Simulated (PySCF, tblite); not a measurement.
# C₃H₉N: metal-cation adducts, NMR shifts, part 2 of 3

tblite 0.8.0 and PySCF 2.14.0. Atoms count from 0. The steps go on from the part before.

## 8. Geometry optimisation at PBE0-D3(BJ)/def2-SVP

This step treats C₃H₉GaN+, `CCCN.[Ga+]`.

The job: settings as JSON, then the geometry in Å.

```
{"job": {"xc": "PBE0", "basis": "def2-SVP", "d3": "d3bj", "grid": 1, "kind": "geom"}, "charge": 1, "multiplicity": 1}
C      1.669442     0.128781     0.419490
C      0.390186     0.210863    -0.403511
C     -0.812842    -0.308269     0.379191
N     -2.040864    -0.195506    -0.444503
H      2.516544     0.483252    -0.159930
H      1.586166     0.746463     1.309791
H      1.867022    -0.894342     0.727698
H      0.502089    -0.390429    -1.322939
H      0.212154     1.247765    -0.698928
H     -0.914662     0.252098     1.314027
H     -0.664826    -1.363870     0.627547
H     -2.218192     0.798809    -0.606512
H     -2.833046    -0.525744     0.110958
Ga    -1.777924    -1.407811    -2.482897
```

Log:

```text
step   0  E = -2098.30831504  max force = 0.014744
step   1  E = -2098.31043642  max force = 0.002513
step   2  E = -2098.31078635  max force = 0.002384
step   3  E = -2098.31096922  max force = 0.001291
step   4  E = -2098.31099977  max force = 0.000514
step   5  E = -2098.31103049  max force = 0.000564
step   6  E = -2098.31104465  max force = 0.000518
step   7  E = -2098.31106718  max force = 0.000481
step   8  E = -2098.31107479  max force = 0.000317
optimisation converged
```

It took 2.9 min on 1 thread of Intel Xeon at 2.50GHz, shared host; peak memory 0.58 GiB.

Along the way:

| step | energy from step 0 (eV) | largest force component (eV/Å) |
| --- | --- | --- |
| 0 | 0.0000 | 0.7582 |
| 1 | -0.0577 | 0.1292 |
| 2 | -0.0672 | 0.1226 |
| 3 | -0.0722 | 0.0664 |
| 4 | -0.0731 | 0.0264 |
| 5 | -0.0739 | 0.0290 |
| 6 | -0.0743 | 0.0266 |
| 7 | -0.0749 | 0.0247 |
| 8 | -0.0751 | 0.0163 |

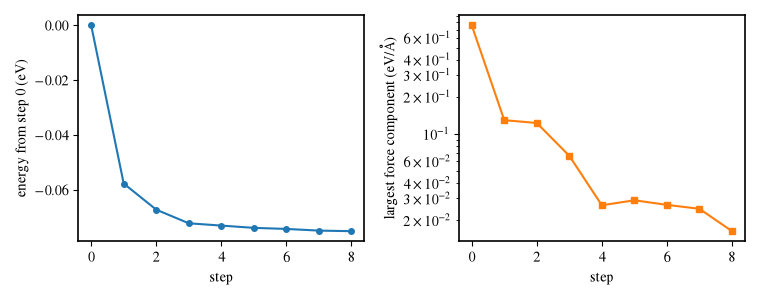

Energy and largest force along the relaxation.

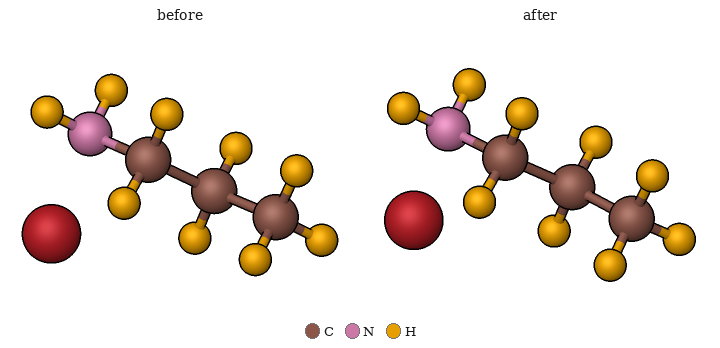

Before and after, at one scale.

Distances of close pairs at the start and the end, largest changes first:

| bond | before (Å) | after (Å) | change (Å) |
| --- | --- | --- | --- |
| N3–Ga13 | 2.386 | 2.242 | -0.144 |
| C0–H6 | 1.087 | 1.101 | +0.014 |
| C0–H5 | 1.087 | 1.101 | +0.014 |
| C0–H4 | 1.086 | 1.098 | +0.013 |
| C1–H8 | 1.093 | 1.105 | +0.012 |
| C2–H10 | 1.094 | 1.103 | +0.008 |
| C1–H7 | 1.104 | 1.112 | +0.008 |
| C1–C2 | 1.526 | 1.519 | -0.007 |

The end geometry stands in the next job.

| at the end point | value |
| --- | --- |
| point group (found at 0.08 Å tolerance) | C1 |
| rotational constants (GHz, main isotopes) | 6.321, 1.304, 1.137 |

## 9. Single point (C₃H₉GaN+): wB97X-D3(BJ)/def2-TZVP

Geometry: PBE0-D3(BJ)/def2-SVP.

The job: settings as JSON, then the geometry in Å.

```
{"job": {"kind": "sp", "xc": "wB97X", "basis": "def2-TZVP", "d3": "d3bj", "grid": 2}, "charge": 1, "multiplicity": 1}
C      1.688947     0.057595     0.385909
C      0.388614     0.227609    -0.380173
C     -0.813860    -0.318596     0.369738
N     -2.050432    -0.157696    -0.431846
H      2.535982     0.464949    -0.182462
H      1.649716     0.589017     1.348932
H      1.901432    -1.002118     0.593325
H      0.475606    -0.282796    -1.364494
H      0.222354     1.295085    -0.610064
H     -0.922166     0.182272     1.345455
H     -0.683679    -1.393193     0.580398
H     -2.238393     0.840004    -0.577332
H     -2.862673    -0.510481     0.084207
Ga    -1.812256    -1.216501    -2.393655
```

Log:

```text
coarse grid: 50328 points
cycle   1  E = -2099.2012418742  dE =  4.693e-02  |g| = 6.192e-01  |ddm| = 2.423e+00
cycle   2  E = -2099.2201874644  dE = -1.895e-02  |g| = 6.528e-01  |ddm| = 8.187e-01
cycle   3  E = -2099.2509741259  dE = -3.079e-02  |g| = 3.128e-02  |ddm| = 2.906e-01
cycle   4  E = -2099.2513190169  dE = -3.449e-04  |g| = 1.325e-02  |ddm| = 7.649e-02
cycle   5  E = -2099.2513661737  dE = -4.716e-05  |g| = 5.029e-03  |ddm| = 1.981e-02
cycle   6  E = -2099.2513728986  dE = -6.725e-06  |g| = 9.671e-04  |ddm| = 6.912e-03
final grid: 106256 points
cycle   7  E = -2099.2513408223  dE = -3.693e-07  |g| = 6.664e-04  |ddm| = 2.250e-03
cycle   8  E = -2099.2513408787  dE = -5.635e-08  |g| = 6.651e-04  |ddm| = 9.601e-04
cycle   9  E = -2099.2513409655  dE = -8.676e-08  |g| = 6.965e-05  |ddm| = 3.511e-04
cycle  10  E = -2099.2513409716  dE = -6.104e-09  |g| = 3.335e-05  |ddm| = 2.772e-04
converged SCF energy = -2099.2513409716
```

Wall time 61 s (1 thread of Intel Xeon at 2.50GHz, shared host); peak memory 0.81 GiB.

## 10. Single point (Ga+): wB97X-D3(BJ)/def2-TZVP

Geometry: atom.

The job: settings as JSON, then the geometry in Å.

```
{"job": {"kind": "sp", "xc": "wB97X", "basis": "def2-TZVP", "d3": "d3bj", "grid": 2}, "charge": 1, "multiplicity": 1}
Ga     0.000000     0.000000     0.000000
```

Log:

```text
coarse grid: 7416 points
cycle   1  E = -1924.5012620522  dE = -3.627e-01  |g| = 5.908e-01  |ddm| = 5.906e-01
cycle   2  E = -1924.5050399864  dE = -3.778e-03  |g| = 6.676e-01  |ddm| = 7.542e-01
cycle   3  E = -1924.5351962299  dE = -3.016e-02  |g| = 2.541e-02  |ddm| = 2.317e-01
cycle   4  E = -1924.5353574479  dE = -1.612e-04  |g| = 5.337e-03  |ddm| = 7.023e-02
cycle   5  E = -1924.5353635992  dE = -6.151e-06  |g| = 2.123e-04  |ddm| = 1.671e-02
final grid: 13296 points
cycle   6  E = -1924.5353591423  dE = -1.836e-08  |g| = 7.789e-05  |ddm| = 7.063e-04
cycle   7  E = -1924.5353591434  dE = -1.043e-09  |g| = 8.422e-05  |ddm| = 1.702e-04
converged SCF energy = -1924.5353591434
```

It took 0.79 s on 1 thread of Intel Xeon at 2.50GHz, shared host.

## 11. Optimising the geometry with GFN2-xTB

This step treats C₃H₉LiN+, `CCCN.[Li+]`.

The job: settings as JSON, then the geometry in Å.

```
{"job": {"kind": "relax", "xc": "GFN2-xTB", "basis": "xTB"}, "charge": 1, "multiplicity": 1}
C      1.720500     0.166300     0.493800
C      0.450400     0.215800    -0.396800
C     -0.766700    -0.317000     0.332300
N     -1.929500    -0.286600    -0.583200
H      2.581400     0.555700    -0.024000
H      1.564600     0.778800     1.400400
H      1.938700    -0.849400     0.810400
H      0.621300    -0.379400    -1.284600
H      0.284100     1.235600    -0.715100
H     -0.937300     0.270500     1.272300
H     -0.610700    -1.354900     0.642300
H     -2.174700     0.649800    -0.815100
H     -2.758600    -0.681700    -0.081900
Li    -2.520400    -1.250100    -2.334400
```

Log:

```text
step      E/eV     max force
  0    -375.97399    1.978
  1    -376.03946    0.515
  2    -376.05298    0.380
  3    -376.08355    0.454
  4    -376.10477    0.592
  5    -376.12240    0.461
  6    -376.13061    0.241
  7    -376.13671    0.237
  8    -376.14431    0.286
  9    -376.15504    0.405
 10    -376.16745    0.413
 11    -376.18089    0.426
 12    -376.19617    0.386
 13    -376.21422    0.391
 14    -376.23128    0.391
 15    -376.24360    0.303
 16    -376.25171    0.224
 17    -376.25840    0.236
 18    -376.26539    0.268
 19    -376.27087    0.211
 20    -376.27503    0.151
 21    -376.27914    0.165
 22    -376.28395    0.183
 23    -376.28885    0.194
 24    -376.29321    0.164
 25    -376.29723    0.172
 26    -376.30121    0.169
 27    -376.30461    0.179
 28    -376.30677    0.117
 29    -376.30818    0.099
 30    -376.30959    0.099
 31    -376.31125    0.143
 32    -376.31289    0.140
 33    -376.31413    0.077
 34    -376.31500    0.087
 35    -376.31576    0.092
 36    -376.31659    0.099
 37    -376.31742    0.082
 38    -376.31822    0.077
 39    -376.31900    0.070
 40    -376.31984    0.085
 41    -376.32070    0.082
 42    -376.32159    0.082
 43    -376.32248    0.088
 44    -376.32336    0.085
 45    -376.32424    0.076
 46    -376.32520    0.079
 47    -376.32624    0.111
 48    -376.32719    0.096
 49    -376.32788    0.056
 50    -376.32833    0.045
 51    -376.32864    0.040
 52    -376.32892    0.046
 53    -376.32921    0.046
 54    -376.32957    0.057
 55    -376.32999    0.058
 56    -376.33034    0.043
 57    -376.33054    0.037
 58    -376.33068    0.031
 59    -376.33084    0.037
 60    -376.33111    0.048
 61    -376.33148    0.053
 62    -376.33179    0.035
 63    -376.33195    0.033
 64    -376.33206    0.034
 65    -376.33218    0.028
 66    -376.33229    0.027
 67    -376.33237    0.021
 68    -376.33241    0.016
 69    -376.33244    0.013
 70    -376.33247    0.014
 71    -376.33249    0.012
 72    -376.33250    0.013
 73    -376.33252    0.014
 74    -376.33255    0.018
 75    -376.33259    0.027
 76    -376.33264    0.032
 77    -376.33271    0.026
 78    -376.33277    0.018
 79    -376.33283    0.022
 80    -376.33290    0.030
 81    -376.33302    0.045
 82    -376.33319    0.052
 83    -376.33340    0.041
 84    -376.33357    0.028
 85    -376.33370    0.031
 86    -376.33384    0.033
 87    -376.33399    0.040
 88    -376.33413    0.033
 89    -376.33424    0.026
 90    -376.33430    0.022
 91    -376.33434    0.017
 92    -376.33437    0.010
 93    -376.33440    0.015
 94    -376.33441    0.007
```

Along the way: (not every step is listed)

| step | energy from step 0 (eV) | largest force (eV/Å) |
| --- | --- | --- |
| 0 | 0.0000 | 1.9776 |
| 1 | -0.0655 | 0.5150 |
| 2 | -0.0790 | 0.3804 |
| 3 | -0.1096 | 0.4536 |
| 4 | -0.1308 | 0.5920 |
| 5 | -0.1484 | 0.4610 |
| 6 | -0.1566 | 0.2412 |
| 7 | -0.1627 | 0.2373 |
| 8 | -0.1703 | 0.2860 |
| 16 | -0.2777 | 0.2242 |
| 24 | -0.3192 | 0.1640 |
| 32 | -0.3389 | 0.1400 |
| 40 | -0.3458 | 0.0852 |
| 48 | -0.3532 | 0.0958 |
| 56 | -0.3563 | 0.0428 |
| 64 | -0.3581 | 0.0338 |
| 72 | -0.3585 | 0.0134 |
| 80 | -0.3589 | 0.0301 |
| 88 | -0.3601 | 0.0328 |
| 89 | -0.3603 | 0.0257 |
| 90 | -0.3603 | 0.0216 |
| 91 | -0.3603 | 0.0169 |
| 92 | -0.3604 | 0.0102 |
| 93 | -0.3604 | 0.0149 |
| 94 | -0.3604 | 0.0075 |

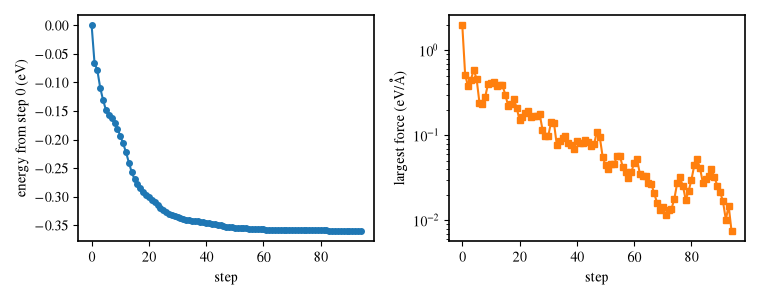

Energy and force, step by step.

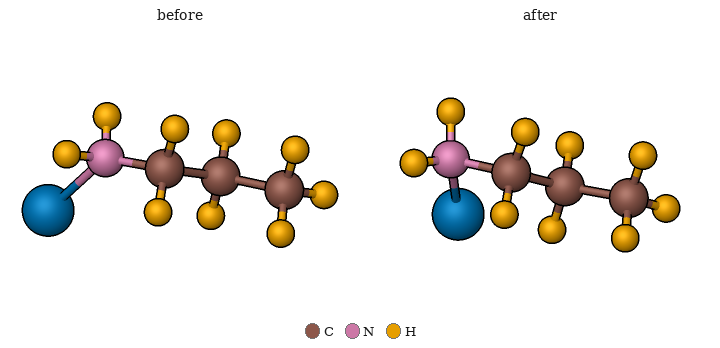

The geometry before (left) and after (right).

Close pairs (by a distance rule), those that changed most:

| bond | before (Å) | after (Å) | change (Å) |
| --- | --- | --- | --- |
| N3–Li13 | 2.084 | 1.971 | -0.113 |
| C0–C1 | 1.552 | 1.525 | -0.027 |
| N3–H12 | 1.046 | 1.019 | -0.027 |
| C1–H7 | 1.082 | 1.109 | +0.026 |
| N3–H11 | 0.995 | 1.021 | +0.026 |
| C2–H9 | 1.122 | 1.097 | -0.024 |
| C0–H5 | 1.105 | 1.087 | -0.018 |
| C1–H8 | 1.081 | 1.096 | +0.015 |

The next job starts from the end point, and lists it.

## 12. Infrared spectrum with GFN2-xTB

The job: settings as JSON, then the geometry in Å.

```
{"job": {"kind": "ir", "xc": "GFN2-xTB", "basis": "xTB"}, "charge": 1, "multiplicity": 1}
C      1.638247     0.117302     0.399179
C      0.373843     0.109703    -0.452547
C     -0.849266    -0.305994     0.356078
N     -2.063903    -0.253603    -0.480240
H      2.499497     0.399470    -0.198285
H      1.538778     0.833387     1.211007
H      1.821706    -0.865907     0.824537
H      0.509400    -0.607215    -1.287536
H      0.212268     1.113423    -0.861620
H     -0.943628     0.354275     1.227265
H     -0.712992    -1.329261     0.715603
H     -2.402798     0.709891    -0.471792
H     -2.797874    -0.781422    -0.009545
Li    -1.360147    -0.740540    -2.255777
```

Log:

```text
mode    cm-1     km/mol
  1      63.7     19.13
  2     128.9     11.86
  3     166.9     83.84
  4     234.8      1.43
  5     270.5     22.98
  6     393.8     56.49
  7     406.7     99.69
  8     485.5     39.25
  9     801.7     10.44
 10     897.5      3.36
 11     920.9      2.85
 12    1026.7     22.04
 13    1057.0    116.29
 14    1067.9      5.83
 15    1098.6     18.67
 16    1156.7     31.69
 17    1208.8      3.98
 18    1240.9      0.64
 19    1266.2     25.60
 20    1282.4      1.48
 21    1346.8      3.35
 22    1416.9      7.60
 23    1435.0      0.36
 24    1467.5      3.51
 25    1484.0     10.84
 26    1486.4     10.94
 27    1528.8     90.64
 28    2738.1    173.38
 29    2912.3     33.45
 30    2923.1     21.87
 31    2965.7     15.99
 32    3051.2     10.55
 33    3052.5     17.42
 34    3068.5      7.99
 35    3326.8      5.94
 36    3366.7     12.89
ZPE 315.493  H(298)-E 336.800  G(298)-E 237.056 kJ/mol  S 334.54 J/(mol K)
```

The strongest bands and the atoms that carry them (share of the mass-weighted mode):

| cm⁻¹ | km/mol | atoms |
| --- | --- | --- |
| 167 | 83.8 | Li13 64 % |
| 394 | 56.5 | Li13 30 %, N3 15 %, H12 14 %, C0 12 % |
| 407 | 99.7 | H11 34 %, Li13 29 %, H12 19 %, N3 16 % |
| 486 | 39.2 | N3 40 %, H12 15 %, C0 14 % |
| 1057 | 116.3 | H12 29 %, H11 10 %, N3 10 % |
| 1529 | 90.6 | H12 46 %, H11 44 % |
| 2738 | 173.4 | H7 93 % |
| 2912 | 33.5 | H8 87 % |

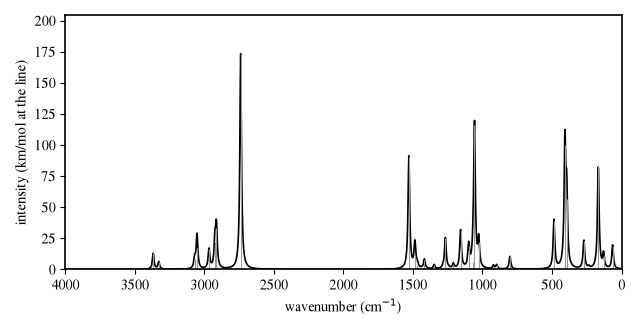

The infrared spectrum from these modes, unscaled. Lines are broadened to a width of 14 cm⁻¹ (Lorentzian).

## 13. Relaxing the molecule at PBE0-D3(BJ)/def2-SVP

This step treats C₃H₉LiN+, `CCCN.[Li+]`.

The job, as its differences from that of step 12:

```diff
@@ -1,2 +1,2 @@
-{"job": {"kind": "ir", "xc": "GFN2-xTB", "basis": "xTB"}, "charge": 1, "multiplicity": 1}
+{"job": {"xc": "PBE0", "basis": "def2-SVP", "d3": "d3bj", "grid": 1, "kind": "geom"}, "charge": 1, "multiplicity": 1}
 C      1.638247     0.117302     0.399179
```

Log:

```text
step   0  E = -181.48839321  max force = 0.013068
step   1  E = -181.48948461  max force = 0.002749
step   2  E = -181.48950262  max force = 0.001107
step   3  E = -181.48957476  max force = 0.000658
step   4  E = -181.48958127  max force = 0.000483
step   5  E = -181.48958540  max force = 0.000089
optimisation converged
```

Wall time 62 s (1 thread of Intel Xeon at 2.50GHz, shared host); peak memory 0.47 GiB.

The steps of the relaxation:

| step | energy from step 0 (eV) | largest force component (eV/Å) |
| --- | --- | --- |
| 0 | 0.0000 | 0.6720 |
| 1 | -0.0297 | 0.1414 |
| 2 | -0.0302 | 0.0569 |
| 3 | -0.0322 | 0.0338 |
| 4 | -0.0323 | 0.0248 |
| 5 | -0.0324 | 0.0046 |

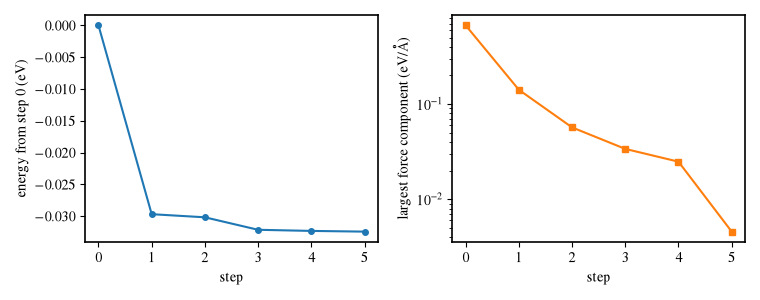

Energy and largest force along the relaxation.

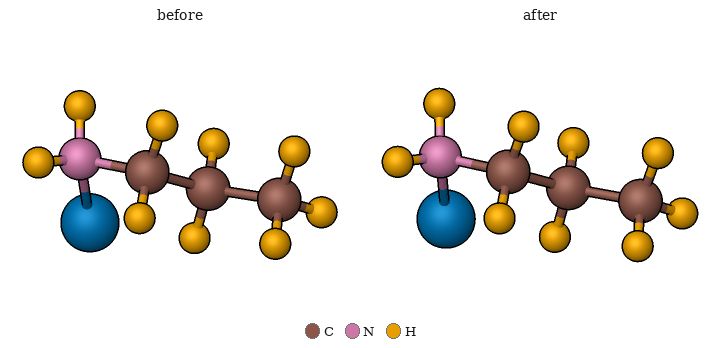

The geometry before (left) and after (right).

Close pairs (by a distance rule), those that changed most:

| bond | before (Å) | after (Å) | change (Å) |
| --- | --- | --- | --- |
| N3–Li13 | 1.971 | 1.956 | -0.015 |
| C0–H6 | 1.087 | 1.100 | +0.013 |
| C0–H5 | 1.087 | 1.100 | +0.013 |
| C0–H4 | 1.086 | 1.098 | +0.013 |
| C1–H8 | 1.096 | 1.106 | +0.011 |
| C2–H10 | 1.093 | 1.101 | +0.008 |
| C1–H7 | 1.109 | 1.116 | +0.007 |
| C2–N3 | 1.476 | 1.482 | +0.007 |

The final coordinates are the input of the step that follows.

| at the end point | value |
| --- | --- |
| point group (found at 0.08 Å tolerance) | C1 |
| rotational constants (GHz, main isotopes) | 11.525, 3.203, 2.718 |

## 14. Single point (C3H9LiN+): wB97X-D3(BJ)/def2-TZVP

Geometry: PBE0-D3(BJ)/def2-SVP.

The job: settings as JSON, then the geometry in Å.

```
{"job": {"kind": "sp", "xc": "wB97X", "basis": "def2-TZVP", "d3": "d3bj", "grid": 2}, "charge": 1, "multiplicity": 1}
C      1.665651     0.111492     0.353582
C      0.369425     0.111532    -0.440868
C     -0.842880    -0.307461     0.377985
N     -2.076547    -0.236090    -0.440475
H      2.518303     0.400827    -0.275484
H      1.608333     0.826793     1.187479
H      1.877172    -0.882736     0.774764
H      0.502331    -0.585588    -1.302445
H      0.196560     1.118194    -0.866060
H     -0.921757     0.318710     1.281644
H     -0.719015    -1.345376     0.724902
H     -2.434707     0.722910    -0.420480
H     -2.818550    -0.785480    -0.001442
Li    -1.458230    -0.715862    -2.233020
```

Log:

```text
coarse grid: 10976 points
cycle   1  E = -182.0018379168  dE =  5.921e-01  |g| = 2.817e-01  |ddm| = 2.373e+00
cycle   2  E = -182.0226376174  dE = -2.080e-02  |g| = 1.452e-01  |ddm| = 4.610e-01
cycle   3  E = -182.0264888988  dE = -3.851e-03  |g| = 5.036e-02  |ddm| = 1.109e-01
cycle   4  E = -182.0270724748  dE = -5.836e-04  |g| = 1.011e-02  |ddm| = 5.277e-02
cycle   5  E = -182.0271012034  dE = -2.873e-05  |g| = 3.337e-03  |ddm| = 1.545e-02
cycle   6  E = -182.0271045090  dE = -3.306e-06  |g| = 7.804e-04  |ddm| = 3.719e-03
final grid: 103816 points
cycle   7  E = -182.0101534837  dE = -9.201e-05  |g| = 4.768e-03  |ddm| = 4.400e-02
cycle   8  E = -182.0101563131  dE = -2.829e-06  |g| = 3.526e-03  |ddm| = 6.398e-03
cycle   9  E = -182.0101587453  dE = -2.432e-06  |g| = 4.656e-04  |ddm| = 2.133e-03
cycle  10  E = -182.0101588101  dE = -6.483e-08  |g| = 2.076e-04  |ddm| = 7.638e-04
cycle  11  E = -182.0101588220  dE = -1.185e-08  |g| = 4.391e-05  |ddm| = 2.495e-04
cycle  12  E = -182.0101588230  dE = -1.043e-09  |g| = 9.413e-06  |ddm| = 1.273e-04
converged SCF energy = -182.0101588230
```

Run time: 29 s. Hardware: 1 thread of Intel Xeon at 2.50GHz, shared host; peak memory 0.66 GiB.

## 15. Single point (Li+): wB97X-D3(BJ)/def2-TZVP

Geometry: atom.

The job: settings as JSON, then the geometry in Å.

```
{"job": {"kind": "sp", "xc": "wB97X", "basis": "def2-TZVP", "d3": "d3bj", "grid": 2}, "charge": 1, "multiplicity": 1}
Li     0.000000     0.000000     0.000000
```

Log:

```text
coarse grid: 1080 points
cycle   1  E = -7.2874972946  dE =  1.540e-01  |g| = 2.056e-02  |ddm| = 6.528e-01
cycle   2  E = -7.2875264556  dE = -2.916e-05  |g| = 2.064e-03  |ddm| = 5.716e-03
cycle   3  E = -7.2875267093  dE = -2.538e-07  |g| = 5.540e-05  |ddm| = 5.954e-04
final grid: 10848 points
cycle   4  E = -7.2878803932  dE = -2.973e-07  |g| = 2.101e-04  |ddm| = 1.080e-03
cycle   5  E = -7.2878803950  dE = -1.788e-09  |g| = 1.228e-05  |ddm| = 3.298e-05
converged SCF energy = -7.2878803950
```

It took 0.21 s on 1 thread of Intel Xeon at 2.50GHz, shared host.

## 16. Metal-cation adducts: wB97X-D3(BJ)/def2-TZVP

This step combines the energies above: geometries from PBE0-D3(BJ)/def2-SVP, zero-point and thermal terms from GFN2-xTB.

The job: settings as JSON, then the geometry in Å.

```
{"job": {"kind": "mc", "partners": ["Be2+", "Ga+", "Li+"], "geom": {"xc": "PBE0", "basis": "def2-SVP", "d3": "d3bj", "grid": 1}, "level": {"xc": "wB97X", "basis": "def2-TZVP", "d3": "d3bj"}}, "charge": 0, "multiplicity": 1}
C      1.704286     0.172378     0.499072
C      0.461145     0.207127    -0.373780
C     -0.784101    -0.309349     0.329061
N     -1.926973    -0.301208    -0.562550
H      2.584640     0.559533    -0.035369
H      1.575586     0.780569     1.409187
H      1.938238    -0.855197     0.821384
H      0.609881    -0.388426    -1.289630
H      0.275053     1.242429    -0.713850
H     -0.927952     0.273215     1.267046
H     -0.603811    -1.350905     0.649153
H     -2.166217     0.656531    -0.815020
H     -2.747460    -0.684061    -0.098480
```

Output (the driver's rows laid out field by field):

```text
metal-cation adducts, wB97X-D3(BJ)/def2-TZVP // PBE0-D3(BJ)/def2-SVP

row 1
  formula                 C3H9GaN
  charge                  1
  multiplicity            1
  smiles                  CCCN.[Ga+]
  kept                    yes
  pieces                  2
  point_group             C1
  partner                 Ga+
  start_atom              3
  nearest                 3 N 2.242
  parent_bonds_kept       yes
  electronic              186.32
  enthalpy                186.58
  free_energy             155.85
  partner_charge          0.665

row 2
  formula                 C3H9LiN
  charge                  1
  multiplicity            1
  smiles                  CCCN.[Li+]
  kept                    yes
  pieces                  1
  point_group             C1
  partner                 Li+
  start_atom              3
  bound_to                3 N 1.956
  nearest                 3 N 1.956
  parent_bonds_kept       yes
  electronic              202.85
  enthalpy                202.52
  free_energy             171.93
  partner_charge          0.892
```

Run time: 6.9 min. Hardware: 1 thread of Intel Xeon at 2.50GHz, shared host.

Energy given off on binding (kJ/mol, gas phase, 298 K for the thermal columns):

| partner | nearest atom | electronic | enthalpy | free energy |
| --- | --- | --- | --- | --- |
| Ga+ | N3, 2.24 Å | 186.3 | 186.6 | 155.8 |
| Li+ | N3, 1.96 Å | 202.8 | 202.5 | 171.9 |

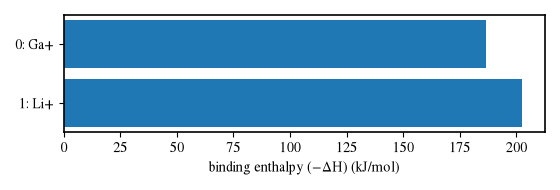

Energy given off on binding, as enthalpies.

(Continued in part 3 of 3.)
